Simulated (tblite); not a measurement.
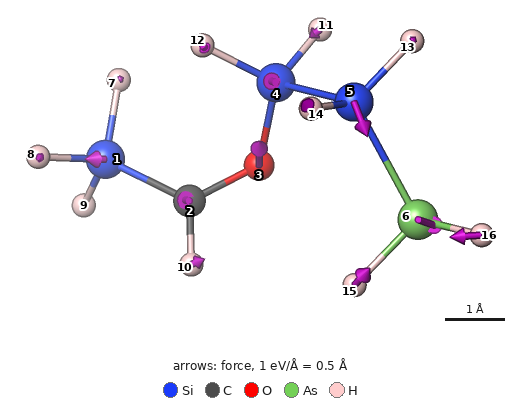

Starting geometry of CH$_{10}$AsOSi$_{3}$ (multiplicity 2) with the computed forces as purple arrows. A ball-and-stick model, seen at a tilt.

All numbers below come from GFN2-xTB geometry optimisation, gas phase (tblite 0.8.0). 

Q: What follows when this structure is relaxed?

A: It isn't relaxed: the largest force vector, on O3, is 1.83 eV/Å. The final displacements have little in common with the starting forces (cosine between the two patterns 0.25). After 137 geometry steps the energy has fallen by 132.4 kJ/mol. The largest move after the best rigid fit is that of H11, 0.95 Å. By element the largest moves are H 0.95 Å, O 0.65 Å, C 0.53 Å, Si 0.49 Å, As 0.41 Å. Among the contacts that change: As6–H15 1.568 → 1.499 Å, As6–H16 1.570 → 1.506 Å, Si4–Si5 2.247 → 2.309 Å, O3–Si4 1.702 → 1.650 Å. Among the angles between lasting bonds that change: H15–As6–H16 108.7° → 89.2°, O3–Si4–Si5 113.1° → 94.1°, C2–O3–Si4 114.2° → 132.6°. Among other motions, groups turn about O3–Si4 by about 80°, Si4–Si5 by about 20°. Cost: 1.3 s on 1 thread of Arm Neoverse V1 (shared host).
